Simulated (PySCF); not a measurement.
**C₇H₁₀Cl₂Si: density, localisation and related maps**

The calculation's input:

```
{"job": {"kind": "nmr", "xc": "PBE0", "basis": "pcSseg-1"}, "charge": 0, "multiplicity": 1}
C      3.618083    -0.951871    -0.117344
C      2.270707    -0.431569    -0.086445
C      1.140892    -0.015118    -0.058797
C     -0.154742     0.543612    -0.046916
Si    -0.201308     2.420773    -0.342229
C     -1.225328    -0.248966     0.145505
C     -1.138624    -1.729987     0.351584
C     -2.599388     0.318651     0.139784
Cl    -3.505451    -0.125277     1.612945
Cl    -3.512919    -0.273283    -1.287125
H      4.074953    -0.855449     0.867860
H      3.610809    -2.004622    -0.400535
H      4.217194    -0.394757    -0.837699
H      1.174399     2.872569    -0.534141
H     -0.789416     3.082182     0.826465
H     -0.997458     2.702918    -1.539539
H     -0.131714    -2.084362     0.150433
H     -1.840581    -2.240133    -0.306666
H     -1.402389    -1.981943     1.378813
H     -2.612869     1.407309     0.081008
```

Run with:

```sh
OMP_NUM_THREADS=1 python probes_run.py task.json out
```

Geometry: GFN2-xTB.

These are results of PySCF 2.14.0, PBE0/pcSseg-1, SCF density, gas phase, non-relativistic, not measurements.

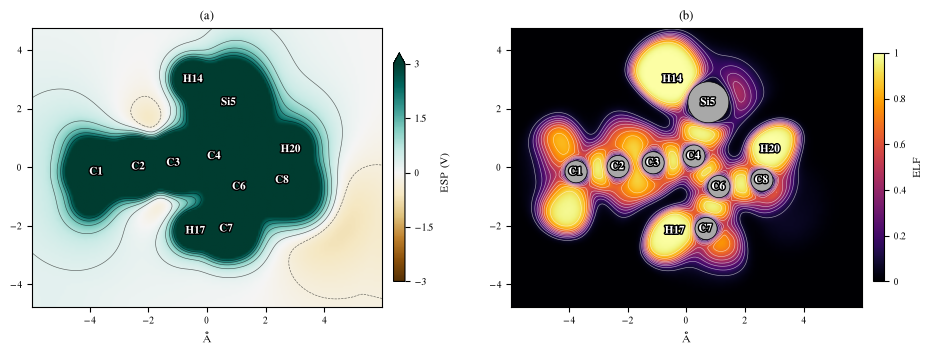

Figure 1. (a) molecular electrostatic potential; (b) electron localisation function on the plane of atoms C7, C6 and C8. Grey discs cover the atomic cores in the ELF map.

Q: Read the bonding off the picture.

A: Atoms in the plane: C, Si and H. C–C (1.20 Å): the ELF peaks at about 0.85 between the atoms; a multiple bond. C–Si (1.90 Å): the ELF peaks at about 0.95 between the atoms: localised, covalent bonding. C–H (1.09 Å): the ELF climbs to about 1 towards the hydrogen, as it does in any bond to H; a covalent bond by its length. C–C (1.35 Å): the ELF peaks at about 0.90 between the atoms; a covalent bond. Si–H (1.46 Å): the ELF climbs to about 1 towards the hydrogen. In this plane, outside the dense part of the molecule, the potential is most negative (−0.7 V) near Cl9, which lies off the plane.

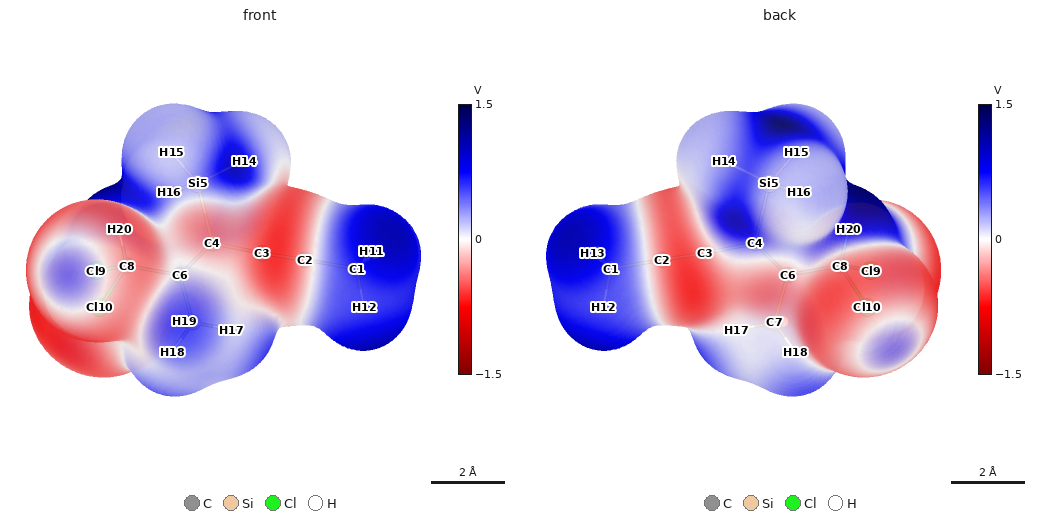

Figure 2. The molecular electrostatic potential painted on the density surface at 0.002 e/bohr³, seen from the front and from behind; red is negative and blue positive.

Q: Which sites attract a positive test charge, and which a negative one?

A: A positive charge is drawn to the negative regions and a negative charge to the positive ones. The most negative region (about −0.7 V, or −16 kcal/mol for a unit charge) lies over C3, Cl9 and Cl10, the most positive (about +1.3 V, or +30 kcal/mol for a unit charge) over Si5 and H20. Cl9 shows a σ-hole: about +0.4 V, or +9 kcal/mol for a unit charge at the tip opposite its bond, against about −0.4 V, or −9 kcal/mol for a unit charge on its flanks. Cl10 shows a σ-hole: about +0.4 V, or +9 kcal/mol for a unit charge at the tip opposite its bond, against about −0.4 V, or −9 kcal/mol for a unit charge on its flanks.

Q: What dipole moment does the calculation give?

A: Its dipole moment is 2.98 D.

Run time: the PBE0/pcSseg-1 NMR shielding run behind this (20 atoms in its input) took 2.2 min (wall time) on one thread of Arm Neoverse N1, with a peak memory of 1.1 GiB. The host was shared with other jobs.
